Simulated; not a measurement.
# One crystal, many levels of theory: WS2/WS2 (bilayer of trigonal-prismatic sheets, stacked parallel)

Aim: the gap of WS2/WS2 (bilayer of trigonal-prismatic sheets, stacked parallel) at several levels of theory on one structure, with the time that each takes.

Method: density functionals, hybrids and G0W0, plane waves, PAW.

**1. The structure**

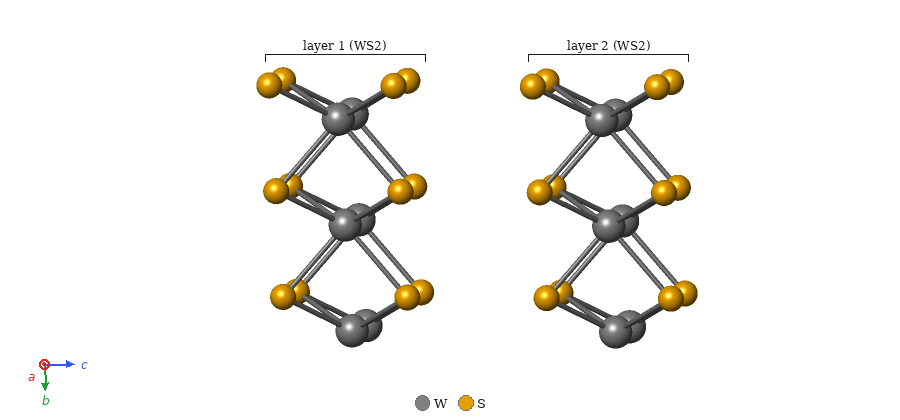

The cell as given, from the side, with the c axis across the page (tungsten grey, sulfur orange). 2×3×1 cells are drawn.

The cell holds 6 atoms: 2 W and 4 S. Cell: a = 3.157 Å, b = 3.157 Å, c = 42.900 Å, α = 90.0°, β = 90.0°, γ = 120.0°. Regions: layer 1 (WS2), 3 atoms (1 W and 2 S); layer 2 (WS2), 3 atoms (1 W and 2 S). Vacuum lies along c.

The structure was relaxed with PBE-D3(BJ). The runs that relaxed it are not among those shown. Spin-orbit coupling is left out unless a step names it. The Coulomb interaction is cut off across the vacuum.

**2. PBE on the 9×9×1 mesh**

Levels along a band path, at the cheap level, show where the edges lie and whether the meshes to come will hold them.

This step: DFT, PBE, plane waves, PAW; PAW set soft_1.

Contents of input.yaml:

```yaml
crystal:
  lattice:
    - [3.1569631836, 0.0, 0.0]
    - [-1.5784815918, 2.7340103158, 0.0]
    - [0.0, 0.0, 42.9]
  atoms:
    - { symbol: W, position: [0.3333333333, 0.6666666667, 0.4221039433] }
    - { symbol: S, position: [0.6666666667, 0.3333333333, 0.4588163664] }
    - { symbol: S, position: [0.6666666667, 0.3333333333, 0.385347574] }
    - { symbol: W, position: [0.3333333333, 0.6666666667, 0.5778960567] }
    - { symbol: S, position: [0.6666666667, 0.3333333333, 0.614652426] }
    - { symbol: S, position: [0.6666666667, 0.3333333333, 0.5411836336] }
  periodic: [true, true, false]
kpoints:
  mp_grid: { grid: [9, 9, 1] }
  band_path:
    path:
      - [0, 0, 0]
      - [0.5, 0, 0]
      - [0.3333333333333, 0.3333333333333, 0]
      - [0, 0, 0]
    npoints: 10
hamiltonian:
  xc: pbe
  pseudopotentials: { kind: paw, paw: { folder: soft_1 } }
scf:
  occupations: { method: fermi_dirac, width: 0.02 }
  n_extra_bands: 6
output:
  eigenvalues: true
  write_density: true
  write_potential: true
  elf: true
  volumetric_format: npy
```

Launch:

```bash
> dft run input.yaml --threads 3 --pin off --max-ram 92160MiB --backend cuda --events-out ev --progress --plain --runs-dir out --devices 1 --max-vram 13GiB
```

Numbers of over 12 decimals in the logs are rounded to 6 here.

The log of the run:

```text
scf.n_extra_bands = 6 over 26 filled bands (N_el = 52.0): the run solves 32 bands
GPUs: using 1 of 1 available (devices: 1).
Engine: dft, x86_64-unknown-linux-gnu
Pseudopotentials: kind: paw
Pseudopotential: W, paw, valence charge 14, recommended cutoff 420 eV (normal), soft_1/W.paw
Pseudopotential: S, paw, valence charge 6, recommended cutoff 420 eV (normal), soft_1/S.paw
Functional definition: PBE
  parameter kappa = 0.804
  parameter beta = 0.066725
  exchange = pbe_x(kappa = kappa, mu = beta*pi^2/3)
  correlation = pbe_c(beta = beta)
device memory: the entry about to start is reckoned to put 3.1 GiB on a device that reports 56.5 GiB free (of which the cap on the GPU budget leaves the run 13.0 GiB)
GPU FFT provider: cuFFT
GPU libraries: cuBLAS 13.8.2, cuFFT 12.4.0, cuSOLVER 12.3.4
Crystal: 6 atoms, lattice volume = 370.277 Å³
Basis set: ecut = 420 eV, 7163 PW (Γ)
Bands: 32, of which v1, the nominal top of the filled ones, is band 26 counted from 1 (25 counted from 0)
Symmetry: 12 space group operations
Space group: P-6m2 (ITA 187), of the structure as read, at distance tolerance 7.2e-5 Å
k-points: 12 of 81 (time reversal used)
Non-local potential: W, projectors of the file, l = 0: 3, l = 1: 2, l = 2: 2, l = 3: 1
Non-local potential: S, projectors of the file, l = 0: 2, l = 1: 2, l = 2: 1
PAW form: soft (Blöchl's): semilocal exchange-correlation on the pseudo side does not see the compensation charge
PAW one-centre angular grid: W, 590 points (default); XC on 64 Gauss nodes
PAW one-centre angular grid: S, 110 points (default); XC on 64 Gauss nodes
Initial density: superposition of atomic densities (neutral atoms: chi_scale 0, normalization atom)
Initial wavefunctions: pseudopotential atomic-orbital guess
GPU buffer pool allocated for 165888 grid points (all kernels)
GPU transforms: local potential and band sums: pruned to the plane-wave sphere, on 24×24×288
Functional: x = pbe(κ = 0.804, μ = 0.219515), c = pbe(β = 0.066725)
SCF iter   1: F=—  HF=-24385.837468 eV  |F-HF|=—  |Δ(HF+E_count)|=         —  Δρ=2.53e-2  dr2=2.71e0  ethr=3.10e-3  ⟨swp⟩=16.2  Hψ=3313  notcnv=0
preconditioner: auto → Resta (q_TF=auto, 1.967 Å⁻¹)  ε∞=2.8  [insulator: Δε(μ)=1.656 eV  Ē_g=8.729 eV  σ=0.020 eV  W_gap=1.00  n_scr=26 (ndim 8)  ℏωp=11.6 eV  f_vac=0.681  D(μ)=0.00/eV (n_scr^D=0)  ε∞_Penn≈2.8  vacuum switching on, ρ_ref=5.5e-3 e/Å³]
SCF iter   2: F=—  HF=-24385.114484 eV  |F-HF|=—  |Δ(HF+E_count)|=   7.23e-1  Δρ=1.06e-2  dr2=6.27e-1  ethr=3.10e-3  ⟨swp⟩=3.9  Hψ=1047  notcnv=0
SCF iter   3: F=—  HF=-24385.038970 eV  |F-HF|=—  |Δ(HF+E_count)|=   7.55e-2  Δρ=6.47e-3  dr2=2.38e-1  ethr=1.21e-3  ⟨swp⟩=4.2  Hψ=897  notcnv=0
SCF iter   4: F=—  HF=-24385.006687 eV  |F-HF|=—  |Δ(HF+E_count)|=   3.23e-2  Δρ=2.03e-3  dr2=1.10e-2  ethr=4.57e-4  ⟨swp⟩=3.8  Hψ=898  notcnv=0
SCF iter   5: F=—  HF=-24385.006152 eV  |F-HF|=—  |Δ(HF+E_count)|=   5.35e-4  Δρ=2.67e-4  dr2=7.38e-4  ethr=2.12e-5  ⟨swp⟩=3.7  Hψ=1032  notcnv=0
SCF iter   6: F=—  HF=-24385.006364 eV  |F-HF|=—  |Δ(HF+E_count)|=   2.13e-4  Δρ=1.84e-4  dr2=1.19e-3  ethr=1.42e-6  ⟨swp⟩=3.8  Hψ=929  notcnv=0
SCF iter   7: F=—  HF=-24385.006353 eV  |F-HF|=—  |Δ(HF+E_count)|=   1.10e-5  Δρ=6.35e-5  dr2=8.13e-5  ethr=1.42e-6  ⟨swp⟩=2.7  Hψ=533  notcnv=0
SCF iter   8: F=—  HF=-24385.006515 eV  |F-HF|=—  |Δ(HF+E_count)|=   1.61e-4  Δρ=2.16e-5  dr2=7.31e-6  ethr=1.56e-7  ⟨swp⟩=3.0  Hψ=703  notcnv=0
SCF iter   9: F=—  HF=-24385.006515 eV  |F-HF|=—  |Δ(HF+E_count)|=   5.39e-8  Δρ=3.32e-6  dr2=2.08e-7  ethr=1.41e-8  ⟨swp⟩=3.3  Hψ=797  notcnv=0
SCF iter  10: F=-24385.006515 eV  HF=-24385.006515 eV  |F-HF|=3.15e-8  |Δ(HF+E_count)|=   3.38e-8  Δρ=1.86e-6  dr2=3.85e-8  ethr=1.92e-10  ⟨swp⟩=8.3  Hψ=1602  notcnv=0
SCF 1 converged in 10 iterations: F = -24385.006515 eV  dr2 = 3.85e-8
[...]
device memory: the entry about to start is reckoned to put 3.9 GiB on a device that reports 54.3 GiB free (of which the cap on the GPU budget leaves the run 13.0 GiB)
NSCF: frozen V_eff on 31 k-points
WARN: The output density's exchange-correlation potential varies sharply where the density is thin. Do not read a vacuum level from v_tot or v_xc, or from such a field of the output density. On a cell that repeats whose density bears no net charge and no dipole along the vacuum's axis use v_es (v_loc + v_h of the components); under efield.dipole_correction with no amplitude use v_es + v_field, which holds any externa [...]
SCF converged after 10 iterations
Free energy (F): -24385.006515 eV
Harris-Foulkes:  -24385.006515 eV  (|F-HF|=3.15e-8)
Internal energy: -24385.006515 eV  (E = F + TS)
E sigma→0 (E₀):  -24385.006515 eV
Fermi energy:    -4.659810 eV
--- Per-component energies (eV) ---
  E_band       = -1244.477881
  E_kinetic    = 1269.022534
  E_local      = -191953.612178  (includes V_loc(G=0)·N_el)
  E_nonlocal   = 87.671323
  E_hartree    = 95255.040893
  E_xc         = -892.058788
  E_vxc        = -795.049602  (∫ρ·V_xc dr)
  E_paw        = -19589.418502  (= ΣΔE_a)
  E_vpaw       = -362.542512  (= ΣTr[D̂ρ^β])
  E_aug_tail   = 0.000309  (compensation charges beyond the density's cutoff)
  E_ewald      = 91438.347894
  E_smearing   = -0.000000  (= −TS)
  E_closure    = 0.000000  (closes the sum)
  Σ components = -24385.006515   (vs F -24385.006515, Δ=0.00e0)
--- Band table (eV; the first three rows and the last of 12) ---
  k-point 0: bands = [... 22 lower, -7.2480, -7.2480, -6.0068, -5.5057, -2.7620, -2.7620, -2.7286, -2.7286, ... 2 higher]
  k-point 1: bands = [... 22 lower, -7.2125, -6.9043, -6.0659, -5.6764, -3.1579, -2.9810, -2.9019, -2.8111, ... 2 higher]
  k-point 2: bands = [... 22 lower, -7.4975, -7.0852, -6.4902, -6.3140, -3.6047, -3.2332, -3.0875, -3.0420, ... 2 higher]
  k-point 11: bands = [... 22 lower, -8.3089, -7.9233, -5.7115, -5.6653, -3.7570, -3.7564, -2.5707, -2.2478, ... 2 higher]
```

Wall time 18 s (1 × NVIDIA H100 80GB HBM3 (shared by 6 runs) with 3 threads of AMD EPYC 7R13 (Zen 3), shared host); peak memory 0.99 GiB; 13 s of CPU time.

In the SCF lines HF is the Harris–Foulkes energy and dr2 the Hartree energy of the density residual, in eV; the loop may stop once dr2 is under the threshold and the program's other checks hold. Hψ counts applications of the Hamiltonian.

Numbers from this step:

| Quantity | Value |
| --- | --- |
| filled bands | 26 |
| gap | 1.661 eV |
| valence top at | Γ |
| conduction bottom at | k = (0.167, 0.167, 0.000) |
| least direct gap | 1.908 eV |
| cell height | 42.9 Å |
| thickness between outer atoms | 9.837 Å |
| ionisation potential (top face) | 5.506 eV |
| electron affinity (top face) | 3.844 eV |

The gap is indirect, with the least direct gap 0.25 eV higher.

**3. PBE+SOC on the 9×9×1 mesh**

The many-body steps leave out spin-orbit coupling, so its effect is taken from a two-component run, with twice the bands.

This step: DFT, PBE with spin-orbit coupling, plane waves, PAW; PAW set soft_1.

input.yaml: that of step 2 with these lines changed.

```diff
@@ -17,18 +17,17 @@
     path:
-      - [0, 0, 0]
-      - [0.5, 0, 0]
-      - [0.3333333333333, 0.3333333333333, 0]
-      - [0, 0, 0]
-    npoints: 10
+      - [0.0, 0.0, 0.0]
+      - [0.5, 0.0, 0.0]
+      - [0.3333333333, 0.3333333333, 0.0]
+      - [0.1666666667, 0.1666666667, 0.0]
+    npoints: 1
 hamiltonian:
   xc: pbe
-  pseudopotentials: { kind: paw, paw: { folder: soft_1 } }
+  pseudopotentials: { kind: paw_fr, paw: { folder: soft_1 } }
 scf:
-  occupations: { method: fermi_dirac, width: 0.02 }
-  n_extra_bands: 6
+  occupations: { method: fixed }
+  n_extra_bands: 12
+magnetization:
+  noncollinear: true
+  spin_orbit: true
 output:
   eigenvalues: true
-  write_density: true
-  write_potential: true
-  elf: true
-  volumetric_format: npy
```

The log of the run:

```text
[...]
GPUs: using 1 of 1 available (devices: 1).
[...]
non-collinear run that drives no moment, with spin-orbit: no starting moment large enough to seed its density (crystal.atoms[].spin), no starting occupations that ask for one, no magnetisation constraint and no magnetic field, so the semilocal B_xc is pinned to zero
[...]
GPU FFT provider: cuFFT
GPU libraries: cuBLAS 13.8.2, cuFFT 12.4.0, cuSOLVER 12.3.4
Crystal: 6 atoms, lattice volume = 370.277 Å³
Basis set: ecut = 420 eV, 7163 PW (Γ)
Bands: 64, of which v1, the nominal top of the filled ones, is band 52 counted from 1 (51 counted from 0)
Symmetry: 12 space group operations + 12 with time reversal
[...]
k-points: 12 of 81 (time reversal used)
Projection manifold: j_resolved (fully-relativistic pseudo-atomic orbitals)
[...]
GPU buffer pool allocated for 165888 grid points (all kernels)
[...]
site 1: m = (+0.0000, +0.0000, +0.0000) μB, |m| = 0.0000 μB  (R = 0.99 Å)
  site 2: m = (+0.0000, +0.0000, +0.0000) μB, |m| = 0.0000 μB  (R = 0.99 Å)
  site 3: m = (+0.0000, +0.0000, +0.0000) μB, |m| = 0.0000 μB  (R = 0.99 Å)
  site 4: m = (+0.0000, +0.0000, +0.0000) μB, |m| = 0.0000 μB  (R = 0.99 Å)
  site 5: m = (+0.0000, +0.0000, +0.0000) μB, |m| = 0.0000 μB  (R = 0.99 Å)
Free energy (F): -24434.256940 eV
[...]
Internal energy: -24434.256940 eV  (E = F + TS)
E sigma→0 (E₀):  -24434.256940 eV
Fermi energy:    -5.444284 eV
[...]
--- Band table (eV; the first three rows and the last of 12) ---
  k-point 0: bands = [... 48 lower, -5.9702, -5.9702, -5.4793, -5.4793, -2.8350, -2.8350, -2.8150, -2.8150, ... 8 higher]
  k-point 1: bands = [... 48 lower, -6.0376, -6.0376, -5.6559, -5.6559, -3.2095, -3.2095, -3.0714, -3.0714, ... 8 higher]
  k-point 2: bands = [... 48 lower, -6.4667, -6.4667, -6.2940, -6.2940, -3.6402, -3.6402, -3.3226, -3.3226, ... 8 higher]
  k-point 11: bands = [... 48 lower, -5.9074, -5.8688, -5.4963, -5.4443, -3.8033, -3.7920, -3.7627, -3.7588, ... 8 higher]
[key lines of the parts left out:]
SCF converged after 11 iterations
Magnetization: |M| = 0.0000 μB,  M = (+0.0000, +0.0000, +0.0000) μB
```

Elapsed: 15 s, on 1 × NVIDIA H100 80GB HBM3 (shared by 6 runs) with 3 threads; peak memory 1 GiB; 14 s of CPU time.

Numbers from this step:

| Item | Value |
| --- | --- |
| gap | 1.479 eV |
| valence top at | K |
| conduction bottom at | k = (0.167, 0.167, 0.000) |
| least direct gap | 1.641 eV |
| cell height | 42.9 Å |
| thickness between outer atoms | 9.837 Å |
| ionisation potential (top face) | 5.444 eV |
| electron affinity (top face) | 3.965 eV |

The gap stands −0.18 eV against PBE, and the valence top moves to (0.333, 0.333, 0.000).

**4. HSE06 on the 9×9×1 mesh**

HSE06 mixes in a quarter of exact exchange at short range. Exchange couples all pairs of k points, which makes a full band path dear, so levels are read on the mesh and at chosen points.

This step: DFT, HSE06, plane waves, PAW; PAW set soft_1.

input.yaml: that of step 3 with these lines changed.

```diff
@@ -23,10 +23,7 @@
 hamiltonian:
-  xc: pbe
-  pseudopotentials: { kind: paw_fr, paw: { folder: soft_1 } }
+  xc: hse06
+  pseudopotentials: { kind: paw, paw: { folder: soft_1 } }
 scf:
   occupations: { method: fixed }
-  n_extra_bands: 12
-magnetization:
-  noncollinear: true
-  spin_orbit: true
+  n_extra_bands: 6
 output:
```

The log of the run:

```text
[...]
GPUs: using 1 of 1 available (devices: 1).
[...]
davidson cushion auto → on  (no smearing: the cushion is to keep the highest requested band from converging to the state above it; pin scf.eigensolver.cushion to override)
[...]
GPU FFT provider: cuFFT
GPU libraries: cuBLAS 13.8.2, cuFFT 12.4.0, cuSOLVER 12.3.4
Crystal: 6 atoms, lattice volume = 370.277 Å³
Basis set: ecut = 420 eV, 7163 PW (Γ)
[...]
k-point 0: bands = [... 22 lower, -7.8746, -7.8746, -6.4605, -5.9262, -2.4368, -2.4368, -2.4015, -2.4015, ... 2 higher]
  k-point 1: bands = [... 22 lower, -7.8905, -7.5792, -6.5431, -6.1265, -2.9110, -2.7117, -2.5801, -2.5407, ... 2 higher]
  k-point 2: bands = [... 22 lower, -8.2450, -7.8029, -7.0307, -6.8374, -3.4035, -3.0017, -2.8471, -2.7989, ... 2 higher]
  k-point 11: bands = [... 22 lower, -9.1735, -8.7473, -6.1171, -6.0689, -3.6638, -3.6633, -2.2131, -1.8515, ... 2 higher]
  the weakly bound empty levels are not read free of the cell's end (exact_exchange)
[key lines of the parts left out:]
Free energy (F): -24388.954297 eV
Fermi energy:    -5.926229 eV
```

It took 43 s on 1 × NVIDIA H100 80GB HBM3 (shared by 6 runs) with 3 threads; peak memory 1.9 GiB.

This step gave:

- gap: 2.254 eV
- valence top at: Γ
- conduction bottom at: k = (0.167, 0.167, 0.000)
- least direct gap: 2.405 eV
- ionisation potential (top face): 5.926 eV
- electron affinity (top face): 3.673 eV

The gap stands +0.59 eV against PBE.

**5. G0W0@PBE, 9×9×1 mesh, 601 empty bands, screening to 80 eV, PAW set soft_1 files**

Now the one-shot GW correction: screening in the RPA, then the self-energy of the levels asked for. This step takes PAW set soft_1 files.

This step: G0W0 on PBE, plane waves, PAW; PAW set soft_1.

input.yaml: that of step 4 with these lines changed.

```diff
@@ -15,11 +15,4 @@
   mp_grid: { grid: [9, 9, 1] }
-  band_path:
-    path:
-      - [0.0, 0.0, 0.0]
-      - [0.5, 0.0, 0.0]
-      - [0.3333333333, 0.3333333333, 0.0]
-      - [0.1666666667, 0.1666666667, 0.0]
-    npoints: 1
 hamiltonian:
-  xc: hse06
+  xc: pbe
   pseudopotentials: { kind: paw, paw: { folder: soft_1 } }
@@ -27,4 +20,8 @@
   occupations: { method: fixed }
-  n_extra_bands: 6
-output:
-  eigenvalues: true
+  convergence: { dr2_threshold: 1.0e-10 }
+gw:
+  n_empty_bands: 601
+  ecut_chi: 80.0
+  qp_bands: [v2, c2]
+  qp_kpoints: band_edges
+  screening: { model: contour_deformation }
```

The log of the run:

```text
GPUs: using 1 of 1 available (devices: 1).
[...]
GPU FFT provider: cuFFT
GPU libraries: cuBLAS 13.8.2, cuFFT 12.4.0, cuSOLVER 12.3.4
Crystal: 6 atoms, lattice volume = 370.277 Å³
Basis set: ecut = 420 eV, 7163 PW (Γ)
Bands: 32, of which v1, the nominal top of the filled ones, is band 26 counted from 1 (25 counted from 0)
Symmetry: 12 space group operations
[...]
k-points: 12 of 81 (time reversal used)
[...]
1    28     -2.9809   -13.4199    -3.8134   -17.7856  0.7416    -2.4213    -2.4286  root
[...]
11    25     -5.7113   -18.7404     0.5199   -18.0542  0.7491    -5.8779    -5.8775  root
    11    26     -5.6652   -18.8836     0.5076   -18.2219  0.7490    -5.8196    -5.8192  root
    11    27     -3.7569   -15.8357    -3.5368   -19.9131  0.7491    -3.2111    -3.2164  root
    11    28     -3.7563   -15.8439    -3.5334   -19.9179  0.7491    -3.2105    -3.2158  root
[key lines of the parts left out:]
SCF converged after 14 iterations
Free energy (F): -24385.006515 eV
Fermi energy:    -5.505543 eV
```

The job ended after 3.8 min (1 × NVIDIA H100 80GB HBM3 (shared by 6 runs) with 3 threads; peak memory 3 GiB; 6 min of CPU time).

Numbers from this step:

```
bands summed                                 : 627
plane waves in the screening matrix          : 579
G0W0 gap on the mesh                         : 2.391 eV
k of the valence top                         : 0, 0, 0
k of the conduction bottom                   : 0.1111, 0.2222, 0
starting gap on the mesh                     : 1.747 eV
least direct G0W0 gap on the computed points : 2.603 eV
```

The gap on the mesh goes from 1.75 eV to 2.39 eV, a correction of +0.64 eV. Between the two edge states, bare exchange in place of the xc potential would open the gap by 5.00 eV, and correlation takes back 4.35 eV. The start differs from the 1.66 eV found before because this mesh misses an edge.

**6. All levels together**

Times are wall times on 1 × NVIDIA H100 80GB HBM3 (shared by 6 runs) with 3 threads of AMD EPYC 7R13 (Zen 3), shared host, good to a factor of about two. G0W0 rows are gaps on the mesh, lowered by the amount that the mesh misses the start's edges, a rough step that assumes the same correction there, and left as they are where G0W0 moved an edge. Each GW time includes its own self-consistent start, and the row with a band path holds that path's cost.

```csv
level,mesh,"empty bands, cutoff",gap (eV),least direct gap (eV),time
PBE,9×9×1,-,1.66,1.91,18 s
PBE+SOC,9×9×1,-,1.48,1.64,15 s
HSE06,9×9×1,-,2.25,2.41,43 s
G0W0@PBE,9×9×1,"601, 80 eV",2.31,-,3.8 min
```

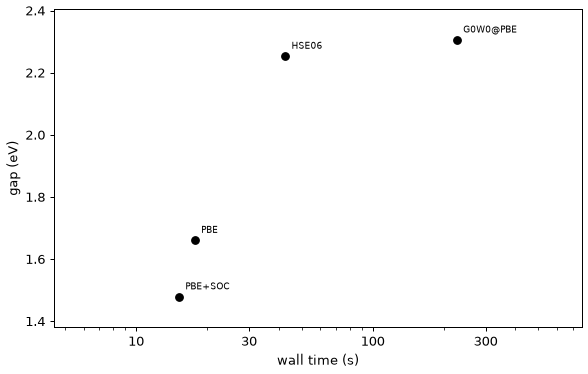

Gap against wall time for each level.

**7. Outcome**

| Property | Result |
| --- | --- |
| PBE | 1.66 eV |
| PBE+SOC | 1.48 eV |
| HSE06 | 2.25 eV |
| G0W0@PBE | 2.31 eV (627 bands) |
| how G0W0 is read | gap on the mesh, lowered by the amount that the mesh misses the start's edges, a rough step that assumes the same correction there |
| known limits | not at the basis limit; coarse mesh for a sheet; no spin-orbit coupling |

In words: The lowest rung within 0.25 eV of G0W0@PBE is HSE06 (2.25 eV). Of the functionals, HSE06 lies nearest G0W0@PBE (−0.05 eV), at 0.19 times its time. Spin-orbit coupling changes the PBE gap by −0.18 eV; only rows marked SOC hold it. Bands and cutoff are finite, so the gap is not at the basis limit. The miss can reach some tenths of an eV and take either sign; the mesh is an error of its own. The mesh in the plane is coarse for a sheet; gap and any exciton binding can still move on denser ones.

[Paths, hosts, dates, memory and timing lines, banners, echoed tables and standing remarks are left out of the program output.]

[Logs are printed without paths, hosts, clocks, repeated set-up lines and the standing remarks that a program may print on its own settings, such as how far it seeks lower states.]

[Runs of the session that timed out or met a known fault of the program may be left out.]

[Cells called generated may have been cut or substituted from an entry of the Crystallography Open Database or the Materials Project.]

[Hosts, paths, dates, database ids (printed as entryN), source tags and the programs' standing remarks are cut or masked in the printed files.]
